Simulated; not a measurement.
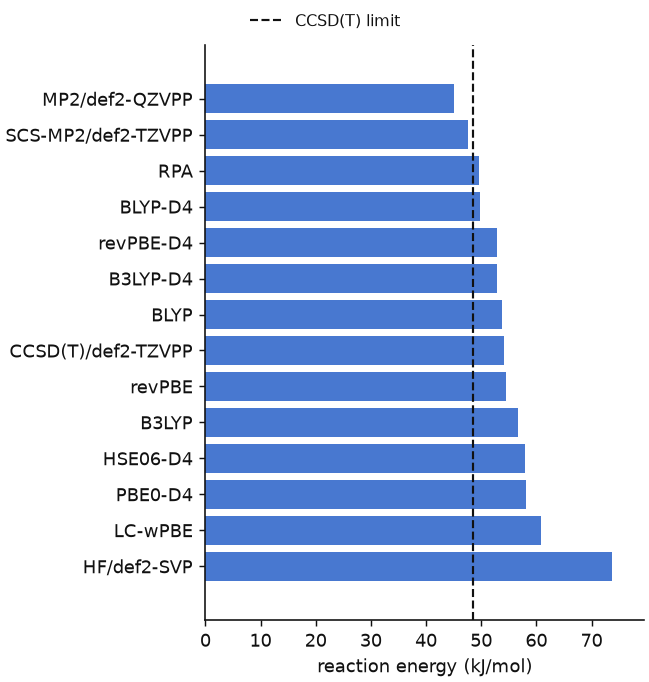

Electronic reaction energy of CH₃BCl₂ (ClBCCl) + SiH₄Te ([SiH3][TeH]) → CH₅ClSiTe ([SiH3][Te]CCl) + BH₂Cl (BCl) (SMILES in brackets) at several levels (functionals in def2-TZVPP unless a basis is named), isolated molecules at PBE0-D4 triple-zeta geometries, minima by their frequencies, no zero-point or thermal terms. The line is frozen-core CCSD(T) at the basis limit (MP2 extrapolated from triple and quadruple zeta, plus CCSD(T) less MP2 in a smaller set). RPA holds a correlation term that converges slowly with the basis, so part of the distance to the limit is basis error. No dispersion term is added to BLYP, revPBE, B3LYP and LC-wPBE. The distance of MP2/def2-QZVPP, SCS-MP2/def2-TZVPP, CCSD(T)/def2-TZVPP and HF/def2-SVP to the limit includes basis error. Core potentials past Kr. The limit lies 5.6 kJ/mol from CCSD(T)/def2-TZVPP, so the line itself is uncertain by a part of that.

Question: What do zero-point energy and temperature add?

Answer: Zero-point change 1.5 kJ/mol; at 298.15 K and 1 bar the CCSD(T) limit plus thermal terms gives an enthalpy of reaction of 51.5 and a free energy of 50.2 kJ/mol (harmonic PBE0-D4 modes, ideal gas).

Question: Which level comes closest to the line (CCSD(T) limit), and which misses most?

Answer: Closest SCS-MP2/def2-TZVPP (47.6 kJ/mol), against 48.5 kJ/mol; farthest HF/def2-SVP (73.7 kJ/mol).

Note: outer-core shells are correlated without core-valence functions, which makes the correlated values less sure; spin-orbit coupling is left out, and with Te it can shift these values; one conformer of each flexible molecule.
